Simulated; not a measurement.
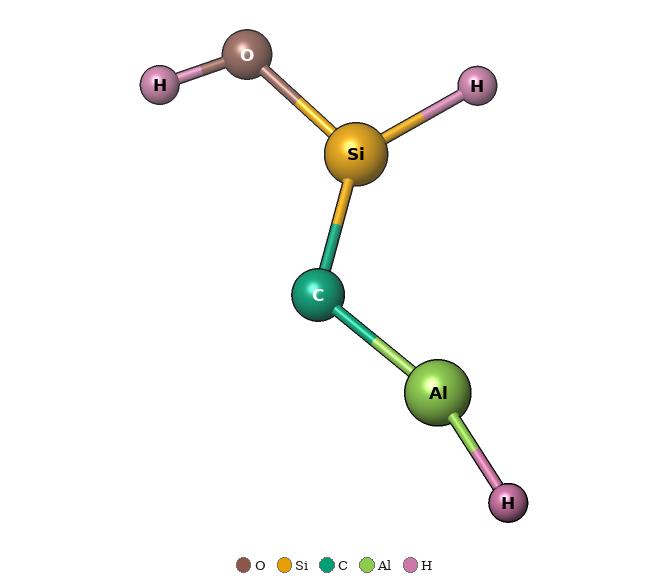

The computed structure is the end point of a PBE-D4/def2-SVP optimisation. No frequency run is at hand to confirm it as a minimum. Level of theory: RKS PBE-D4/def2-SVP.

> Estimate the dispersion correction.

−16.1 kJ/mol.

> What is the dipole moment?

1.41 D.

Cost: the run behind this (7 atoms in its input) took 19 s of wall time on 2 threads of Arm Neoverse V1. The host was shared, and the program was a development build.
